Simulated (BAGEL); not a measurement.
**C3H4FS− (SMILES C/C=C(/F)[S-]): PBE0/6-31G(d) (density fitting with qzvpp-jkfit, spherical functions)**

Aim: the energy change on altering one bond length of C3H4FS− at PBE0/6-31G* (density fitting with qzvpp-jkfit, spherical functions), from 2 runs. 

The results are computed with BAGEL 1.2.2.

1 further run of the same task is left out (set aside as unsound or not needed).

## 1. Starting point

The species is C3H4FS− (9 atoms), meant as a singlet with charge -1. SMILES: `C/C=C(/F)[S-]`. Geometry: relaxed at GFN2-xTB.

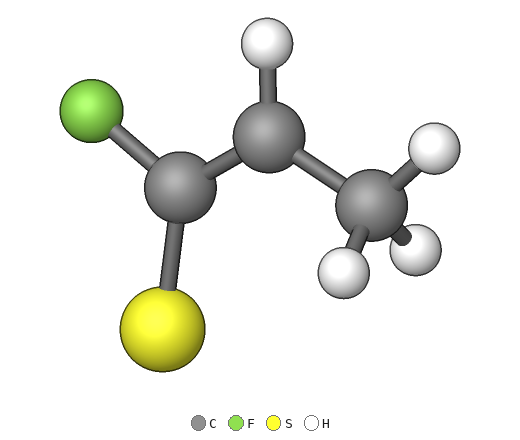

The structure, seen from a chosen angle (carbon grey, fluorine green, sulfur yellow, hydrogen white).

## 2. The energy at PBE0/6-31G(d) (density fitting with qzvpp-jkfit, spherical functions)

input.json reads:

```json
{ "bagel": [

{
  "title": "molecule",
  "basis": "6-31gs.json",
  "df_basis": "qzvpp-jkfit",
  "angstrom": true,
  "geometry": [
    { "atom": "C", "xyz": [      -0.782350,      -0.836070,      -0.254870 ] },
    { "atom": "C", "xyz": [       0.246830,      -0.087470,       0.534620 ] },
    { "atom": "C", "xyz": [       0.823650,       1.032500,       0.070800 ] },
    { "atom": "F", "xyz": [       1.764370,       1.606980,       0.936420 ] },
    { "atom": "S", "xyz": [       0.565170,       1.822560,      -1.394050 ] },
    { "atom": "H", "xyz": [      -1.122580,      -1.718710,       0.287810 ] },
    { "atom": "H", "xyz": [      -0.377620,      -1.151570,      -1.219740 ] },
    { "atom": "H", "xyz": [      -1.645750,      -0.201140,      -0.469180 ] },
    { "atom": "H", "xyz": [       0.528290,      -0.467070,       1.508200 ] }
  ]
},

{ "title": "ks", "xc_func": "pbe0", "charge": -1 },

{ "title": "print", "file": "orbitals.molden", "orbitals": true }

]}
```

The basis set 6-31G* is read from a file made from the Basis Set Exchange's data (not shown).

Run with:

```
$ BAGEL_NUM_THREADS=1 BAGEL input.json > input.out
```

What it wrote:

```text
* using 1 threads per process

  ===============================================================
  ===============================================================

  *** Geometry ***

  { "atom" : "C", "xyz" : [     -1.478427,     -1.579943,     -0.481634 ] },
  { "atom" : "C", "xyz" : [      0.466441,     -0.165294,      1.010285 ] },
  { "atom" : "C", "xyz" : [      1.556473,      1.951142,      0.133793 ] },
  { "atom" : "F", "xyz" : [      3.334176,      3.036752,      1.769577 ] },
  { "atom" : "S", "xyz" : [      1.068017,      3.444139,     -2.634373 ] },
  { "atom" : "H", "xyz" : [     -2.121369,     -3.247891,      0.543882 ] },
  { "atom" : "H", "xyz" : [     -0.713598,     -2.176152,     -2.304975 ] },
  { "atom" : "H", "xyz" : [     -3.110017,     -0.380100,     -0.886622 ] },
  { "atom" : "H", "xyz" : [      0.998323,     -0.882634,      2.850085 ] },

  Number of auxiliary basis functions:      502

  Since a DF basis is specified, we compute 2- and 3-index integrals:
    o Being stored without compression. Storage requirement is 0.027 GB

  Number of basis functions:       82
  Number of electrons      :       47

    * METHOD: MOLECULE                             0.27

  *** Kohn-Sham DFT ***

    * Removing 17334 points whose weight is below 1.00e-10
    * Grid points: 116820

  === Nuclear Repulsion ===
   207.3591636403

       - DIIS with orbital gradients will be used.

  === KS iteration (pbe0 / 6-31gs.json) ===
      0       -566.96757197          0.15678605           0.36
      1       -498.56312804          0.20494001           0.35
      2       -490.53562156          0.19868107           0.34
      3       -578.25191003          0.16595919           0.35
      4       -600.87386963          0.10881898           0.34
      5       -613.74864204          0.03027051           0.35
      6       -614.05995830          0.02213736           0.34
      7       -614.32797567          0.00782476           0.34
      8       -614.36626280          0.00495100           0.35
      9       -614.37711650          0.00087963           0.35
     10       -614.37741912          0.00029065           0.35
     11       -614.37745051          0.00019910           0.36
     12       -614.37747037          0.00007348           0.34
     13       -614.37747253          0.00003064           0.35
     14       -614.37747308          0.00001590           0.34
     15       -614.37747316          0.00001039           0.35
     16       -614.37747321          0.00000169           0.34
     17       -614.37747321          0.00000060           0.35
     18       -614.37747321          0.00000041           0.35
     19       -614.37747321          0.00000021           0.34
     20       -614.37747321          0.00000007           0.34
     21       -614.37747321          0.00000001           0.35
    * SCF iteration converged.

    * Permanent dipole moment:
           (    0.306880,     1.081440,    -0.875634) a.u.

    * METHOD: KS                                   8.31

    * METHOD: PRINT                                0.02

  ===============================================================
```

Run time: 9 s. Hardware: 1 thread of Arm Neoverse V1, shared host; peak memory 0.47 GiB.

## 3. The distorted shape, same level

job.json reads:

```json
{ "bagel": [

{
  "title": "molecule",
  "basis": "6-31gs.json",
  "df_basis": "qzvpp-jkfit",
  "angstrom": true,
  "geometry": [
    { "atom": "C", "xyz": [   -0.824559,   -0.779144,   -0.400872 ] },
    { "atom": "C", "xyz": [    0.204621,   -0.030544,    0.388618 ] },
    { "atom": "C", "xyz": [    0.781441,    1.089426,   -0.075202 ] },
    { "atom": "F", "xyz": [    1.722161,    1.663906,    0.790418 ] },
    { "atom": "S", "xyz": [    0.522961,    1.879486,   -1.540052 ] },
    { "atom": "H", "xyz": [   -1.164789,   -1.661784,    0.141808 ] },
    { "atom": "H", "xyz": [   -0.419829,   -1.094644,   -1.365742 ] },
    { "atom": "H", "xyz": [   -1.687959,   -0.144214,   -0.615182 ] },
    { "atom": "H", "xyz": [    0.528290,   -0.467070,    1.508200 ] }
  ]
},
{ "title": "ks", "xc_func": "pbe0", "charge": -1 },
{ "title": "print", "file": "orbitals.molden", "orbitals": true }

]}
```

The basis set 6-31G* is read from a file made from the Basis Set Exchange's data (not shown).

Run with:

```
$ BAGEL_NUM_THREADS=1 BAGEL job.json > job.out
```

What it wrote:

```text
* using 1 threads per process

  ===============================================================
  ===============================================================

  *** Geometry ***

  { "atom" : "C", "xyz" : [     -1.558191,     -1.472369,     -0.757538 ] },
  { "atom" : "C", "xyz" : [      0.386678,     -0.057720,      0.734382 ] },
  { "atom" : "C", "xyz" : [      1.476709,      2.058717,     -0.142111 ] },
  { "atom" : "F", "xyz" : [      3.254413,      3.144327,      1.493674 ] },
  { "atom" : "S", "xyz" : [      0.988253,      3.551714,     -2.910276 ] },
  { "atom" : "H", "xyz" : [     -2.201132,     -3.140317,      0.267978 ] },
  { "atom" : "H", "xyz" : [     -0.793362,     -2.068577,     -2.580878 ] },
  { "atom" : "H", "xyz" : [     -3.189780,     -0.272525,     -1.162525 ] },
  { "atom" : "H", "xyz" : [      0.998323,     -0.882634,      2.850085 ] },

  Number of auxiliary basis functions:      502

  Since a DF basis is specified, we compute 2- and 3-index integrals:
    o Being stored without compression. Storage requirement is 0.027 GB

  Number of basis functions:       82
  Number of electrons      :       47

    * METHOD: MOLECULE                             0.27

  *** Kohn-Sham DFT ***

    * Removing 17125 points whose weight is below 1.00e-10
    * Grid points: 117029

  === Nuclear Repulsion ===
   206.6431383225

       - DIIS with orbital gradients will be used.

  === KS iteration (pbe0 / 6-31gs.json) ===
      0       -566.97958779          0.15854252           0.36
      1       -498.57944065          0.20134519           0.34
      2       -490.82207546          0.19798904           0.35
      3       -579.20013078          0.16064420           0.35
      4       -601.85958970          0.10092545           0.35
      5       -613.71646329          0.02987199           0.35
      6       -613.94928533          0.02599497           0.34
      7       -614.31971986          0.00746009           0.34
      8       -614.35424250          0.00490234           0.35
      9       -614.36536030          0.00125586           0.35
     10       -614.36599742          0.00036666           0.35
     11       -614.36606150          0.00021985           0.35
     12       -614.36608050          0.00011690           0.34
     13       -614.36608680          0.00002435           0.35
     14       -614.36608669          0.00002848           0.35
     15       -614.36608719          0.00000724           0.34
     16       -614.36608721          0.00000229           0.34
     17       -614.36608721          0.00000052           0.35
     18       -614.36608721          0.00000026           0.34
     19       -614.36608721          0.00000020           0.35
     20       -614.36608721          0.00000006           0.34
     21       -614.36608721          0.00000003           0.35
     22       -614.36608721          0.00000001           0.35
    * SCF iteration converged.

    * Permanent dipole moment:
           (    0.329143,     1.048281,    -0.794534) a.u.

    * METHOD: KS                                   8.60

    * METHOD: PRINT                                0.02

  ===============================================================
```

Run time: 9 s. Hardware: 1 thread of Arm Neoverse V1, shared host; peak memory 0.47 GiB.

## 4. Summary of results

At PBE0/6-31G* (density fitting with qzvpp-jkfit, spherical functions):

| quantity | value |
| --- | --- |
| first shape: total energy | -614.37747 Eh |
| first shape: HOMO energy | 0.16 eV |
| first shape: LUMO energy | 6.44 eV |
| first shape: HOMO–LUMO gap (to an unbound level, set by the basis) | 6.28 eV |
| distorted shape: total energy | -614.36609 Eh |
| distorted shape: HOMO energy | 0.11 eV |
| distorted shape: LUMO energy | 6.41 eV |
| distorted shape: HOMO–LUMO gap (to an unbound level, set by the basis) | 6.30 eV |
| energy change with the C2–H9 bond stretched from 1.082 to 1.245 Å | 0.310 eV |

In words: With the C2–H9 bond stretched from 1.082 to 1.245 Å the energy rises by 0.31 eV (29.9 kJ/mol). The first shape isn't relaxed at this level, so the change isn't measured from a minimum. The HOMO (first shape) lies at positive energy, 0.16 eV; only total energies tell whether the electron is bound. The HOMO (distorted shape) lies at positive energy, 0.11 eV; only total energies tell whether the electron is bound.
